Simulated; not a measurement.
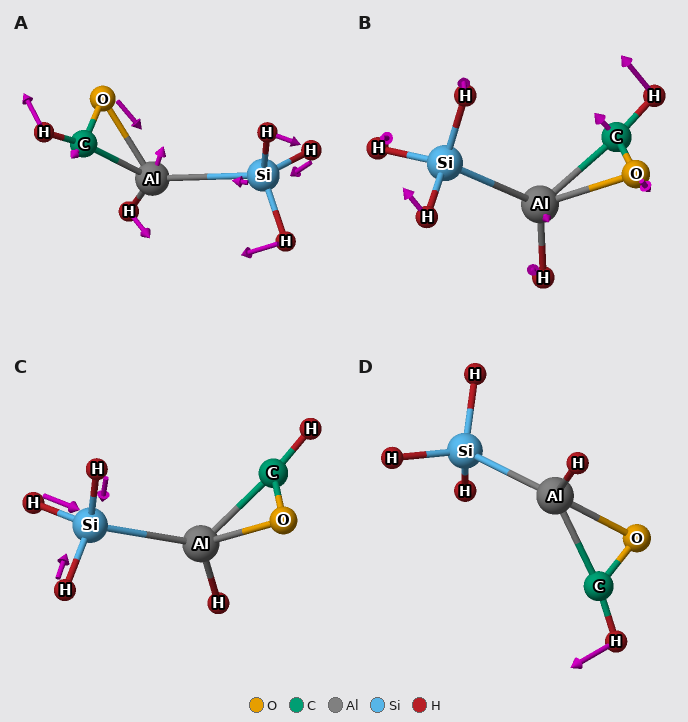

4 normal modes of one molecule or complex, as arrows. Harmonic vibrations computed with RKS PBE0-D4/def2-TZVP at a stationary point of the same level.

Match the panels to the wavenumbers 162 cm⁻¹, 345 cm⁻¹, 1320 cm⁻¹, 2193 cm⁻¹.

Answer. A: 345 cm⁻¹
B: 162 cm⁻¹
C: 2193 cm⁻¹, in-phase stretching of 3 Si–H bonds
D: 1320 cm⁻¹, H–C–O bending

Timing: the PBE0-D4/def2-TZVP vibrational analysis behind this (9 atoms in its input) needed 2.5 min on 2 threads of Arm Neoverse V1. The host was shared with other jobs. The program was a development build.
